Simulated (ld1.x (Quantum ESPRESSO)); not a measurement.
# Copper: generating and testing a PAW potential

Do these settings give a usable potential? It is generated, then checked for transferability, scattering, ghosts and hardness.

The numbers are computed with ld1.x (Quantum ESPRESSO) 7.5 (PBE, scalar-relativistic, spin-unpolarised reference atom).

**1. Settings**

Typed settings, in words:

```
element                 : copper (Cu, Z = 29)
type                    : PAW
frozen core             : [Ne]
valence charge          : 19
reference configuration : 3s2 3p6 3d10 4s0 4p1
partial waves           : 3s (bound): rcut 0.95, rcutus 1.05 bohr; 4s (bound, empty): rcut 0.95, rcutus 1.05 bohr; 3p (bound): rcut 1.30, rcutus 1.40 bohr; 4p (bound): rcut 1.30, rcutus 1.40 bohr; 3d (bound): rcut 1.05, rcutus 1.45 bohr; 3d channel at 1.8 Ry: rcut 1.05, rcutus 1.45 bohr
local potential         : all-electron potential smoothed inside 1.30 bohr (lloc = -1)
core correction         : Bessel-smoothed model core inside 0.70 bohr
augmentation charge     : BESSEL, radius 0.80 bohr
```

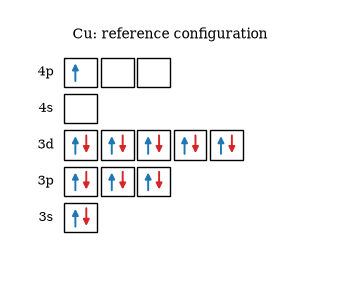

The outer shells as boxes. The arrows follow Hund's rule for the drawing; the calculation itself is spin-unpolarised.

The nodes and maxima of the atom's own shells, from an earlier all-electron run, set the scale for the radii.

All-electron outer shells of the reference configuration (PBE, scalar-relativistic, ld1.x):

| shell | level (eV) | outermost node (bohr) | outermost maximum (bohr) |
| --- | --- | --- | --- |
| 2s | -1064.45 | 0.07 | 0.20 |
| 2p | -918.96 | – | 0.16 |
| 3s | -116.83 | 0.29 | 0.61 |
| 3p | -74.29 | 0.26 | 0.62 |
| 3d | -7.15 | – | 0.60 |
| 4s | -6.07 | 0.89 | 2.21 |
| 4p | -1.71 | 0.97 | 3.35 |

**2. Generating the potential**

Contents of Cu.in:

```
 &input
   title='Cu', zed=29., rel=1, dft='PBE', iswitch=3,
   config='[Ar] 3d10 4s0 4p1',
   nld=3, rlderiv=1.60, eminld=-11.0, emaxld=5.0, deld=0.04
 /
 &inputp
   pseudotype=3, lpaw=.true., tm=.true., lloc=-1, rcloc=1.30,
   nlcc=.true., new_core_ps=.true., rcore=0.70,
   which_augfun='BESSEL', rmatch_augfun=0.80,
   file_pseudopw='Cu.UPF', file_wfcaegen='ae.wfc', file_wfcncgen='nc.wfc', file_beta='beta', file_chi='chi', file_wfcusgen='us.wfc'
 /
6
3S  1  0   2.00   0.00  0.95  1.05  0.0
4S  2  0   0.00   0.00  0.95  1.05  0.0
3P  2  1   6.00   0.00  1.30  1.40  0.0
4P  3  1   1.00   0.00  1.30  1.40  0.0
3D  3  2  10.00   0.00  1.05  1.45  0.0
3D  3  2   0.00   1.80  1.05  1.45  0.0
 &test
   configts(1)='3s2 3p6 3d10 4s0 4p1'
 /
```

On the command line:

```sh
$ ld1.x < Cu.in > Cu.out
```

Output in Cu.out (without the banner and most projector matrices):

```text
     Program LD1 v.7.5
     --------------------------- All-electron run ----------------------------

     Cu
     scalar relativistic calculation

     atomic number is 29.00
     dft =PBE   lsd =0 sic =0 latt =0  beta=0.20 tr2=1.0E-14
     Exchange-correlation= PBE
                           (   1   4   3   4   0   0   0)
     mesh =1199 r(mesh) = 100.25372 a.u. xmin = -7.00 dx = 0.01250
     1 Ry =  13.60569312 eV, c = 137.03599908

     n l     nl                  e(Ry)          e(Ha)          e(eV)
     1 0     1S 1( 2.00)      -650.7051      -325.3526     -8853.2942
     2 0     2S 1( 2.00)       -78.2353       -39.1176     -1064.4451
     2 1     2P 1( 6.00)       -67.5422       -33.7711      -918.9589
     3 0     3S 1( 2.00)        -8.5869        -4.2934      -116.8306
     3 1     3P 1( 6.00)        -5.4600        -2.7300       -74.2876
     3 2     3D 1(10.00)        -0.5257        -0.2629        -7.1526
     4 0     4S 1( 0.00)        -0.4461        -0.2231        -6.0698
     4 1     4P 1( 1.00)        -0.1260        -0.0630        -1.7148

     final scf error:  3.6E-15 reached in  34 iterations

     Etot =   -3309.397502 Ry,   -1654.698751 Ha,  -45026.646836 eV

     Ekin =    3358.624779 Ry,    1679.312389 Ha,   45696.418052 eV
     Encl =   -7964.394061 Ry,   -3982.197031 Ha, -108361.101510 eV
     Eh   =    1431.337197 Ry,     715.668598 Ha,   19474.334651 eV
     Exc  =    -134.965416 Ry,     -67.482708 Ha,   -1836.298029 eV

     normalization and overlap integrals

     s(1S/1S) =  1.000000  <r> =   0.0521  <r2> =    0.0037  r(max) =   0.0341
     s(2S/2S) =  1.000000  <r> =   0.2352  <r2> =    0.0653  r(max) =   0.1960
     s(2P/2P) =  1.000000  <r> =   0.2064  <r2> =    0.0523  r(max) =   0.1585
     s(3S/3S) =  1.000000  <r> =   0.7123  <r2> =    0.5870  r(max) =   0.6112
     s(3P/3P) =  1.000000  <r> =   0.7500  <r2> =    0.6660  r(max) =   0.6189
     s(3D/3D) =  1.000000  <r> =   1.0293  <r2> =    1.4925  r(max) =   0.6036
     s(4S/4S) =  1.000000  <r> =   2.8139  <r2> =    9.3218  r(max) =   2.2149
     s(4P/4P) =  1.000000  <r> =   4.5203  <r2> =   24.8609  r(max) =   3.3458

     ------------------------ End of All-electron run ------------------------

     --------------------- Generating PAW atomic setup --------------------

      Generating local potential from pseudized AE potential:
      Matching radius rcloc =   1.3000

      Local pseudo, rcloc= 1.294 Estimated cut-off energy=    14.82 Ry

      Computing core charge for nlcc:

       r > 0.70 : true rho core
      Core charge pseudized with two Bessel functions
      Integrated core pseudo-charge :   0.45
      Wfc-us  3S rcutus= 1.059  Estimated cut-off energy=    46.90 Ry
      Wfc-us  4S rcutus= 1.059  Estimated cut-off energy=    91.76 Ry
      Wfc-us  3P rcutus= 1.395  Estimated cut-off energy=    44.02 Ry
      Wfc-us  4P rcutus= 1.395  Estimated cut-off energy=    83.35 Ry
      Wfc-us  3D rcutus= 1.466  Estimated cut-off energy=    54.02 Ry
      Wfc-us  3D rcutus= 1.466  Estimated cut-off energy=    97.07 Ry

     Required augmentation: BESSEL   radius:    0.800000
     Suggested rho cutoff for augmentation: 153.33 Ry

     Estimated PAW energy = -486.311545 Ryd

     The PAW screened D coefficients
     2.39867     0.95560     0.00000     0.00000     0.00000     0.00000
     0.95560     0.20849     0.00000     0.00000     0.00000     0.00000
     0.00000     0.00000    -4.58179    -0.24452     0.00000     0.00000
     0.00000     0.00000    -0.24452    -0.42773     0.00000     0.00000
     0.00000     0.00000     0.00000     0.00000    -1.63513    -1.34081
     0.00000     0.00000     0.00000     0.00000    -1.34081    -3.97141

     The PAW descreened D coefficients (US)
    -1.36618    -0.61189     0.00000     0.00000     0.00000     0.00000
    -0.61189    -0.33993     0.00000     0.00000     0.00000     0.00000
     0.00000     0.00000     7.41104    -1.68994     0.00000     0.00000
     0.00000     0.00000    -1.68994    -1.61947     0.00000     0.00000
     0.00000     0.00000     0.00000     0.00000    10.04139     1.73387
     0.00000     0.00000     0.00000     0.00000     1.73387    -6.69594

     ------------------- End of pseudopotential generation -------------------

     [... the all-electron block is printed once more ...]


     Computing logarithmic derivative in   1.59038
     Computing logarithmic derivative in   1.59038
     Computing the partial wave expansion
     R is outside the sphere for l=    0 j= 0.00
     R is outside the sphere for l=    0 j= 0.00
     R is outside the sphere for l=    1 j= 0.00
     R is outside the sphere for l=    1 j= 0.00
     R is outside the sphere for l=    2 j= 0.00
     R is outside the sphere for l=    2 j= 0.00

     ---------------------- Testing the pseudopotential ----------------------

     Cu
     scalar relativistic calculation

     atomic number is 29.00   valence charge is 19.00
     dft = SLA  PW   PBX  PBC   lsd =0 sic =0 latt =0  beta=0.20 tr2=1.0E-14
     mesh =1199 r(mesh) = 100.25372 xmin = -7.00 dx = 0.01250

     n l     nl             e AE (Ry)        e PS (Ry)    De AE-PS (Ry)
     1 0     3S   1( 2.00)       -8.58689       -8.58691        0.00002
     2 1     3P   1( 6.00)       -5.46003       -5.46004        0.00000
     3 2     3D   1(10.00)       -0.52571       -0.52571        0.00000
     2 0     4S   1( 0.00)       -0.44612       -0.44613        0.00001
     3 1     4P   1( 1.00)       -0.12603       -0.12604        0.00000

     eps = 3.8E-15  iter = 10

     Etot =   -3309.397502 Ry,   -1654.698751 Ha,  -45026.646836 eV
     Etotps =  -486.311373 Ry,    -243.155686 Ha,   -6616.603298 eV

     Ekin =     437.934183 Ry,     218.967091 Ha,    5958.398101 eV
     Encl =   -1139.621316 Ry,    -569.810658 Ha,  -15505.337907 eV
     Ehrt =     350.341189 Ry,     175.170595 Ha,    4766.634707 eV
     Ecxc =    -134.965428 Ry,     -67.482714 Ha,   -1836.298199 eV
     (Ecc =      -0.735421 Ry,      -0.367710 Ha,     -10.005907 eV)

     ---------------------- End of pseudopotential test ----------------------
```

Wall time 1.9 s (1 thread of Neoverse-V2, shared host). This counts the later configuration tests of the new file too.

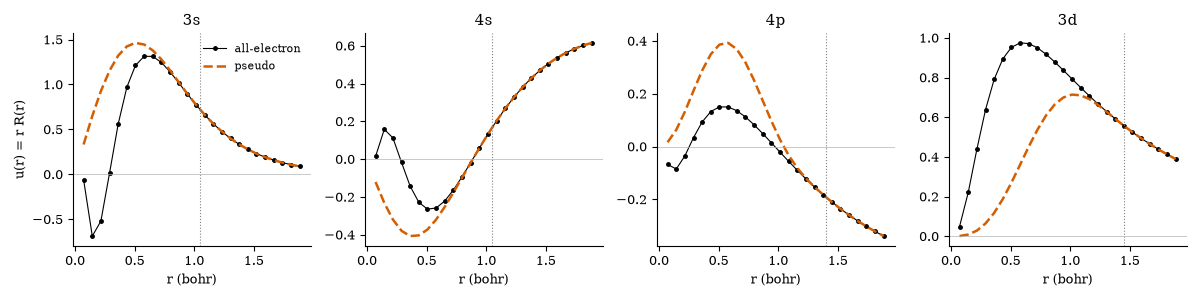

Bound waves of the atom and their pseudo partners (3s, 4s, 4p, 3d), with the matching radii dotted. The curves join 26 sampled radii, too few to resolve the innermost nodes.

**3. Configuration tests**

Contents of Cu.test.in:

```
 &input
   title='Cu', zed=29., rel=1, dft='PBE', iswitch=2,
   config='[Ar] 3d10 4s0 4p1'
 /
 &test
   file_pseudo='Cu.UPF', nconf=8,
   configts(1)='3s2 3p6 3d10 4s0 4p1',
   configts(2)='3s2 3p6 3d10 4s1 4p0',
   configts(3)='3s2 3p6 3d10 4s0 4p0',
   configts(4)='3s2 3p6 3d9 4s0 4p0',
   configts(5)='3s2 3p6 3d9 4s1 4p1',
   configts(6)='3s1 3p6 3d10 4s1 4p0',
   configts(7)='3s2 3p6 3d9 4s1 4p0',
   configts(8)='3s2 3p6 3d7 4s0 4p0'
 /
```

On the command line:

```sh
$ ld1.x < Cu.test.in > Cu.test.out
```

Cu.test.out, the pseudopotential blocks, each with the warnings that came before it:

```text
     ---------------------- Testing the pseudopotential ----------------------

     Cu
     scalar relativistic calculation

     atomic number is 29.00   valence charge is 19.00
     dft =SLA  PW   PBX  PBC   lsd =0 sic =0 latt =0  beta=0.20 tr2=1.0E-14
     mesh =1199 r(mesh) = 100.25372 xmin = -7.00 dx = 0.01250

     n l     nl             e AE (Ry)        e PS (Ry)    De AE-PS (Ry)
     1 0     3S   1( 2.00)       -8.58689       -8.58691        0.00002
     2 1     3P   1( 6.00)       -5.46003       -5.46004        0.00000
     3 2     3D   1(10.00)       -0.52571       -0.52571        0.00000
     2 0     4S   1( 0.00)       -0.44612       -0.44613        0.00001
     3 1     4P   1( 1.00)       -0.12603       -0.12604        0.00000

     eps = 3.6E-15  iter = 10

     Etot =   -3309.397502 Ry,   -1654.698751 Ha,  -45026.646835 eV
     Etotps =  -486.311373 Ry,    -243.155686 Ha,   -6616.603297 eV

     Ekin =     437.934183 Ry,     218.967091 Ha,    5958.398102 eV
     Encl =   -1139.621316 Ry,    -569.810658 Ha,  -15505.337907 eV
     Ehrt =     350.341189 Ry,     175.170595 Ha,    4766.634707 eV
     Ecxc =    -134.965428 Ry,     -67.482714 Ha,   -1836.298199 eV
     (Ecc =      -0.735421 Ry,      -0.367710 Ha,     -10.005907 eV)

     ---------------------- End of pseudopotential test ----------------------

     ---------------------- Testing the pseudopotential ----------------------

     Cu
     [...]
     n l     nl             e AE (Ry)        e PS (Ry)    De AE-PS (Ry)
     1 0     3S   1( 2.00)       -8.43051       -8.43064        0.00013
     2 1     3P   1( 6.00)       -5.30241       -5.30250        0.00009
     3 2     3D   1(10.00)       -0.37027       -0.37035        0.00008
     2 0     4S   1( 1.00)       -0.33878       -0.33876       -0.00002
     3 1     4P   1( 0.00)       -0.05121       -0.05124        0.00003

     eps = 1.5E-15  iter = 16

     Etot =   -3309.701531 Ry,   -1654.850765 Ha,  -45030.783357 eV
     Etotps =  -486.615425 Ry,    -243.307712 Ha,   -6620.740141 eV
     dEtot_ae =      -0.304029 Ry
     dEtot_ps =      -0.304052 Ry,   Delta E=       0.000024 Ry

     [...]
     ---------------------- End of pseudopotential test ----------------------

     ---------------------- Testing the pseudopotential ----------------------

     Cu
     [...]
     n l     nl             e AE (Ry)        e PS (Ry)    De AE-PS (Ry)
     1 0     3S   1( 2.00)       -9.06400       -9.06523        0.00123
     2 1     3P   1( 6.00)       -5.93825       -5.94263        0.00438
     3 2     3D   1(10.00)       -1.00387       -1.00802        0.00415
     2 0     4S   1( 0.00)       -0.87409       -0.87293       -0.00115
     3 1     4P   1( 0.00)       -0.48142       -0.47932       -0.00210

     eps = 7.3E-15  iter = 15

     Etot =   -3309.102669 Ry,   -1654.551334 Ha,  -45022.635421 eV
     Etotps =  -486.017136 Ry,    -243.008568 Ha,   -6612.600001 eV
     dEtot_ae =       0.294834 Ry
     dEtot_ps =       0.294237 Ry,   Delta E=       0.000597 Ry

     [...]
     ---------------------- End of pseudopotential test ----------------------

     Warning: n=3, l=2 expected 0 nodes, found 1
     ---------------------- Testing the pseudopotential ----------------------

     Cu
     [...]
     n l     nl             e AE (Ry)        e PS (Ry)    De AE-PS (Ry)
     1 0     3S   1( 2.00)      -10.31083      -10.29880       -0.01203  !
     2 1     3P   1( 6.00)       -7.17487       -7.14604       -0.02884  !
     3 2     3D   1( 9.00)       -2.17762       -2.14990       -0.02772  !
     2 0     4S   1( 0.00)       -1.64243       -1.64598        0.00355
     3 1     4P   1( 0.00)       -1.12816       -1.14108        0.01292  !

     eps = 6.7E-15  iter = 22

     Etot =   -3307.534761 Ry,   -1653.767381 Ha,  -45001.302955 eV
     Etotps =  -484.457065 Ry,    -242.228533 Ha,   -6591.374161 eV
     dEtot_ae =       1.862741 Ry
     dEtot_ps =       1.854307 Ry,   Delta E=       0.008434 Ry

     [...]
     ---------------------- End of pseudopotential test ----------------------

     ---------------------- Testing the pseudopotential ----------------------

     Cu
     [...]
     n l     nl             e AE (Ry)        e PS (Ry)    De AE-PS (Ry)
     1 0     3S   1( 2.00)       -8.97493       -8.95220       -0.02274  !
     2 1     3P   1( 6.00)       -5.83772       -5.78573       -0.05199  !
     3 2     3D   1( 9.00)       -0.85163       -0.80176       -0.04986  !
     2 0     4S   1( 1.00)       -0.52491       -0.52336       -0.00155
     3 1     4P   1( 1.00)       -0.15499       -0.15877        0.00378

     eps = 1.8E-15  iter = 24

     Etot =   -3309.200967 Ry,   -1654.600483 Ha,  -45023.972836 eV
     Etotps =  -486.134252 Ry,    -243.067126 Ha,   -6614.193445 eV
     dEtot_ae =       0.196535 Ry
     dEtot_ps =       0.177121 Ry,   Delta E=       0.019414 Ry

     [...]
     ---------------------- End of pseudopotential test ----------------------

     ---------------------- Testing the pseudopotential ----------------------

     Cu
     [...]
     n l     nl             e AE (Ry)        e PS (Ry)    De AE-PS (Ry)
     1 0     3S   1( 1.00)       -9.60294       -9.59858       -0.00436
     2 1     3P   1( 6.00)       -6.46440       -6.45539       -0.00901  !
     3 2     3D   1(10.00)       -1.45712       -1.44789       -0.00923  !
     2 0     4S   1( 1.00)       -1.00538       -1.00626        0.00088
     3 1     4P   1( 0.00)       -0.56686       -0.56952        0.00267

     eps = 1.3E-15  iter = 18

     Etot =   -3300.717584 Ry,   -1650.358792 Ha,  -44908.550533 eV
     Etotps =  -477.630570 Ry,    -238.815285 Ha,   -6498.494967 eV
     dEtot_ae =       8.679918 Ry
     dEtot_ps =       8.680802 Ry,   Delta E=      -0.000884 Ry

     [...]
     ---------------------- End of pseudopotential test ----------------------

     ---------------------- Testing the pseudopotential ----------------------

     Cu
     [...]
     n l     nl             e AE (Ry)        e PS (Ry)    De AE-PS (Ry)
     1 0     3S   1( 2.00)       -9.50984       -9.49667       -0.01317  !
     2 1     3P   1( 6.00)       -6.37323       -6.33917       -0.03405  !
     3 2     3D   1( 9.00)       -1.38593       -1.35339       -0.03254  !
     2 0     4S   1( 1.00)       -0.99920       -1.00284        0.00364
     3 1     4P   1( 0.00)       -0.56486       -0.57506        0.01019  !

     eps = 8.0E-15  iter = 24

     Etot =   -3308.850568 Ry,   -1654.425284 Ha,  -45019.205425 eV
     Etotps =  -485.776507 Ry,    -242.888254 Ha,   -6609.326081 eV
     dEtot_ae =       0.546934 Ry
     dEtot_ps =       0.534866 Ry,   Delta E=       0.012068 Ry

     [...]
     ---------------------- End of pseudopotential test ----------------------

     BEWARE! Errors in PS-KS equations
     Warning: n=1, l=0 expected 0 nodes, found 1
     Warning: n=2, l=0 expected 1 nodes, found 4
     Warning: n=2, l=1 expected 0 nodes, found 1
     ---------------------- Testing the pseudopotential ----------------------

     Cu
     [...]
     n l     nl             e AE (Ry)        e PS (Ry)    De AE-PS (Ry)
     1 0     3S   1( 2.00)      -13.50856      -10.61170       -2.89686  !
     2 1     3P   1( 6.00)      -10.33679      -10.33679        0.00000
     3 2     3D   1( 7.00)       -5.21378       -5.67992        0.46614  !
     2 0     4S   1( 0.00)       -3.53893       -3.53893        0.00000
     3 1     4P   1( 0.00)       -2.81949       -2.81949        0.00000

     eps = 1.3E-15  iter = 14

     Etot =   -3300.278327 Ry,   -1650.139164 Ha,  -44902.574139 eV
     Etotps =  -213.967171 Ry,    -106.983586 Ha,   -2911.171669 eV
     dEtot_ae =       9.119175 Ry
     dEtot_ps =     272.344201 Ry,   Delta E=    -263.225026 Ry

     [...]
     ---------------------- End of pseudopotential test ----------------------
```

1 test gave no usable energy difference (3s2 3p6 3d7 4s0 4p0).

The tests as a table, with energies relative to 3s2 3p6 3d10 4s0 4p1. A star marks tests that logged a warning.

| valence configuration | charge | ΔE all-electron (eV) | error AE − PS (meV) |
| --- | --- | --- | --- |
| 3s2 3p6 3d10 4s1 4p0 | 0 | -4.137 | +0.3 |
| 3s2 3p6 3d10 4s0 4p0 | +1 | 4.011 | +8.1 |
| 3s2 3p6 3d9 4s0 4p0 * | +2 | 25.344 | +115 |
| 3s2 3p6 3d9 4s1 4p1 | 0 | 2.674 | +264 |
| 3s1 3p6 3d10 4s1 4p0 | +1 | 118.096 | -12 |
| 3s2 3p6 3d9 4s1 4p0 | +1 | 7.441 | +164 |

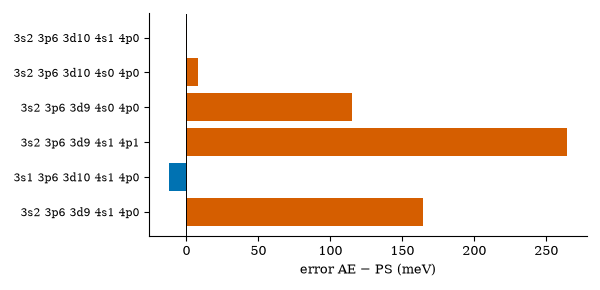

Error of the potential in each test configuration.

**4. Does it scatter like the atom?**

Taken from the files of the generation run. The phase is arctan(r·u′/u) with u = r·R, unwrapped, with energies in Ry. A pole is an energy at which the radial function vanishes at the test radius. The pseudo phase is shifted by a multiple of π to meet the all-electron one at the reference energy. Levels narrower than the energy grid can be missing from the poles. Left out: s, where the overlap operator is not positive , so their phases aren't trusted. The last column is the largest difference on the grid between −1 and +1 Ry.

```tsv
channel	radius (bohr)	reference (Ry)	poles AE	poles PS	window around the reference with phases within 0.05 rad (Ry)	largest difference near zero (rad)
p	1.59	-0.13	-5.12	-5.12	below 2.7	0.002
d	1.59	-0.53	0.27	0.28	the whole range	0.001
```

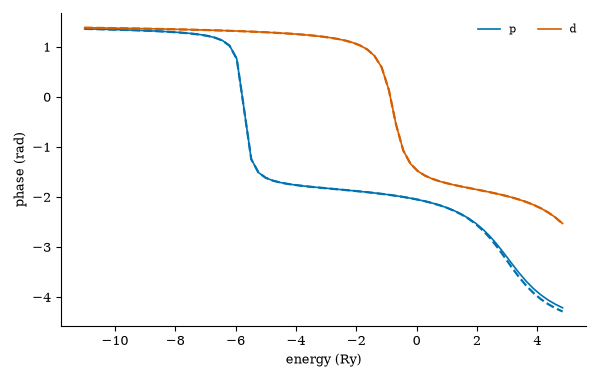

All-electron (solid) and pseudo (dashed) phases against energy.

**5. Plane-wave convergence, by spherical Bessel functions**

A separate test, outside the generator: the pseudo-atom's Hamiltonian at the reference potential is diagonalised in spherical Bessel functions j_l(qr) that vanish at 20 bohr, with q² up to the cutoff.

No cutoffs are read. The overlap operator is not positive in s (lowest eigenvalue -0.540), so the test is not defined there. The ghost test is not conclusive.

**6. Results**

| quantity | value |
| --- | --- |
| cutoffs | not determined |
| bound ghosts | not determined |
| largest test error (AE − PS) | +264 meV, for 3s2 3p6 3d9 4s1 4p1 (1 test unsolved) |
| largest phase difference near zero energy, channels read | 0.002 rad |
| lowest eigenvalue of the overlap (Bessel basis) | -0.540 (s) |

What this shows: The overlap operator is not positive definite in s, so a plane-wave run would break down once the basis is large enough. The worst unpolarised test, 3s2 3p6 3d9 4s1 4p1, is off by 264 meV on 2.7 eV; by total energies transferability rates as poor. Of the tests 1 gave no usable energy difference, which is a warning in itself. No cutoffs are read. Ghosts could not be judged. Near zero energy the phases of the channels with partial waves that could be evaluated agree within 0.002 rad.
